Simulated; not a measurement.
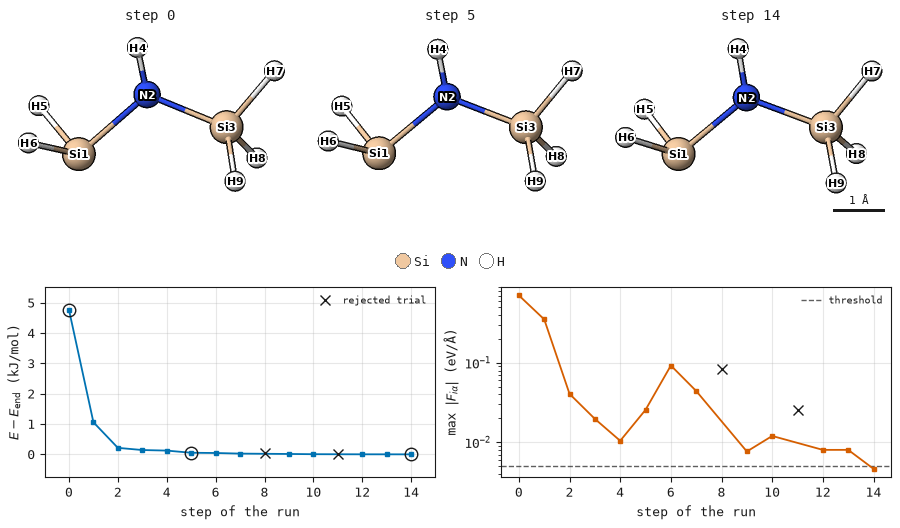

Frames of a relaxation of Si2NH6 (charge −1), marked on the history of the run. The picture is a ball-and-stick view, seen at a tilt.

Theory: RKS PBE0-D4/def2-TZVPD. (force threshold 0.005 eV/Å; at most 200 steps)

> What happens along the run?

The energy falls by 4.77 kJ/mol in 12 accepted moves (14 points after the start). Largest force component: 0.71 eV/Å at the start, 0.0046 eV/Å at the end. The line search rejected the trial steps at points 8, 11 of the run, counted from 0. The largest move after the best rigid fit is that of H5, 0.13 Å. By element the largest moves are H 0.13 Å, N 0.11 Å, Si 0.09 Å. Near-neighbour distances that change, for instance: Si1–N2 1.872 → 1.827 Å, N2–Si3 1.720 → 1.689 Å, Si3–H9 1.522 → 1.500 Å, Si1–H6 1.566 → 1.545 Å. Among the angles between lasting bonds that change: Si1–N2–Si3 117.6° → 119.8°. From step 0 to 5: H5 moves most (0.06 Å), energy −4.72 kJ/mol. From step 5 to 14: H6 moves most (0.09 Å), energy −0.05 kJ/mol.

```json
{"step": "0", "E − E(0), kJ/mol": "0.00", "largest force component, eV/Å": "0.7071", "note": ""}
{"step": "1", "E − E(0), kJ/mol": "-3.71", "largest force component, eV/Å": "0.3530", "note": ""}
{"step": "2", "E − E(0), kJ/mol": "-4.55", "largest force component, eV/Å": "0.0407", "note": ""}
{"step": "3", "E − E(0), kJ/mol": "-4.63", "largest force component, eV/Å": "0.0197", "note": ""}
{"step": "4", "E − E(0), kJ/mol": "-4.64", "largest force component, eV/Å": "0.0104", "note": ""}
{"step": "5", "E − E(0), kJ/mol": "-4.72", "largest force component, eV/Å": "0.0256", "note": ""}
{"step": "6", "E − E(0), kJ/mol": "-4.72", "largest force component, eV/Å": "0.0926", "note": ""}
{"step": "7", "E − E(0), kJ/mol": "-4.74", "largest force component, eV/Å": "0.0442", "note": ""}
{"step": "8", "E − E(0), kJ/mol": "-4.71", "largest force component, eV/Å": "0.0828", "note": "rejected"}
{"step": "9", "E − E(0), kJ/mol": "-4.76", "largest force component, eV/Å": "0.0076", "note": ""}
{"step": "10", "E − E(0), kJ/mol": "-4.76", "largest force component, eV/Å": "0.0120", "note": ""}
{"step": "11", "E − E(0), kJ/mol": "-4.76", "largest force component, eV/Å": "0.0253", "note": "rejected"}
{"step": "12", "E − E(0), kJ/mol": "-4.77", "largest force component, eV/Å": "0.0080", "note": ""}
{"step": "13", "E − E(0), kJ/mol": "-4.77", "largest force component, eV/Å": "0.0080", "note": ""}
{"step": "14", "E − E(0), kJ/mol": "-4.77", "largest force component, eV/Å": "0.0046", "note": ""}
```

Timing: the PBE0-D4/def2-TZVPD run behind this (9 atoms in its input) took 61 s (wall time) on 2 threads of Arm Neoverse V2. Launch command: `dft run in.yaml --threads 2 --pin off --events-out ev --progress --plain --max-ram 4352MiB`. The host was shared, and the program was a development build.
